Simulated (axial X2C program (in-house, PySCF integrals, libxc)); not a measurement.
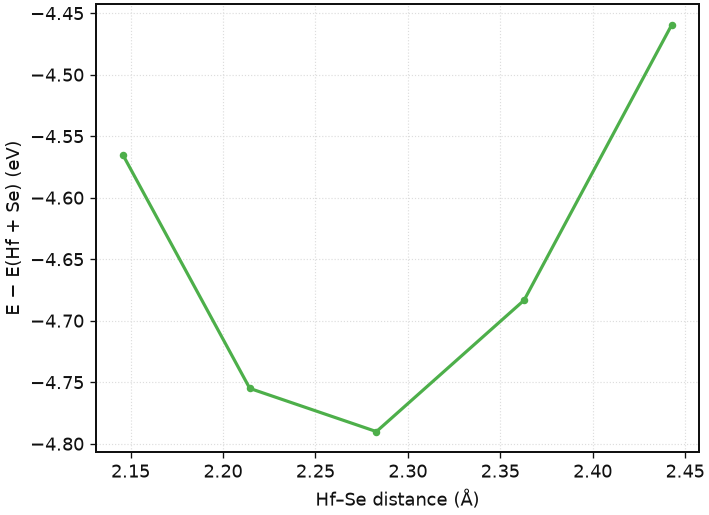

Figure 1. Energy at 5 bond lengths, for one set of occupations held fixed; the line joins the points. A polynomial of degree 3 through 5 points gives rₑ = 2.266 Å, ωₑ = 362.9 cm⁻¹ and Bₑ = 0.05930 cm⁻¹. The minimum lies 4.79 eV below Hf + Se, each computed as one determinant at the same level.

HfSe: relativistic diatomic calculation

- system: HfSe, single determinant with Ω = 0.
- method: PBE50, two-component X2C with atomic mean-field Coulomb and Gaunt terms, Hf dyall-cv3z, Se dyall-cv3z (cores contracted) (axial X2C program (in-house, PySCF integrals, libxc))

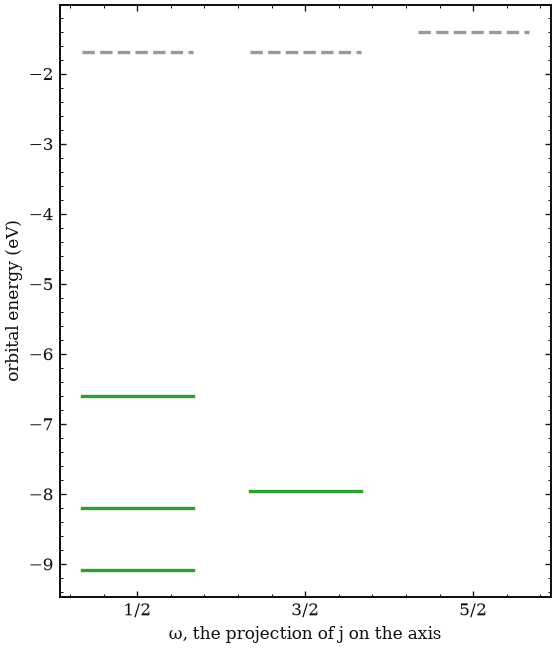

Figure 2. Orbital energies near the frontier at 2.28 Å, filled (solid) and empty (dashed); the Kramers partners at −ω are degenerate and not drawn. The highest filled spinor (1/2; 60 % Hf s, 28 % Hf d) lies at −6.60 eV, the lowest empty one (1/2; 49 % Hf p, 41 % Hf d) at −1.69 eV.

Input and output of the run follow.

### Input
```
{"zs": [72, 34], "q": 0, "bas": ["dyall-cv3z", "dyall-cv3z"], "levels": ["PBE0", "HF", "PBE50"], "cc": true, "r0": 2.35, "thr": -1.0, "nmax": 90, "npts": 10, "nst": 2, "ntry": 6}
```

The line is the task of a batch: nuclear charges, charge, bases, the levels to run, a first guess of the distance and further settings. This report covers PBE50 with spin-orbit coupling. The log is that of the reference distance 2.283 Å.

The run was one of a batch that the task file lists, launched with:
```bash
python <driver script> task.json out
```

### Output
```
two-component X2C + atomic mean field  PBE50
basis functions 287  fitting functions 1503  grid points 5800
iter        total energy     max residual
   1     -17505.128616750     3.34e-01
   2     -17505.134707870     1.87e-02
   3     -17505.135781247     8.24e-02
   4     -17505.136636577     3.82e-03
   5     -17505.136640665     5.65e-04
   6     -17505.136643795     1.19e-03
   7     -17505.136645071     1.73e-04
   8     -17505.136645322     1.23e-04
   9     -17505.136645351     3.32e-05
  10     -17505.136645356     1.57e-05
converged
one-electron -25192.17751069  Coulomb 7534.11601938  exact exchange -197.27833984  xc functional -203.61341323  nuclear repulsion 567.42260724  atomic mean-field constant -13.60600821
```

### The points of the curve

```tsv
R (Å)	E (hartree)	dipole (D; origin at the first atom, positive when the second is positive)	highest filled (eV)	lowest empty (eV)
2.146	−17505.128392	−4.00	−6.41	−1.44
2.215	−17505.135355	−4.29	−6.51	−1.57
2.283	−17505.136645	−4.58	−6.60	−1.69
2.363	−17505.132721	−4.94	−6.71	−1.85
2.443	−17505.124490	−5.32	−6.80	−2.01
```

### Key numbers

- outcome: converged
- bond length rₑ: 2.266 Å
- ωₑ: 362.9 cm⁻¹
- energy at the minimum: −17505.13678 hartree
- depth below the fragments: 4.79 eV
- hardware: 1 thread of AMD EPYC (Zen 3), 24 GiB of memory available, shared host
- wall time: 14 s
- peak memory: 0.81 GiB

### Notes

Caveats: 5 of the 10 points asked for were kept.
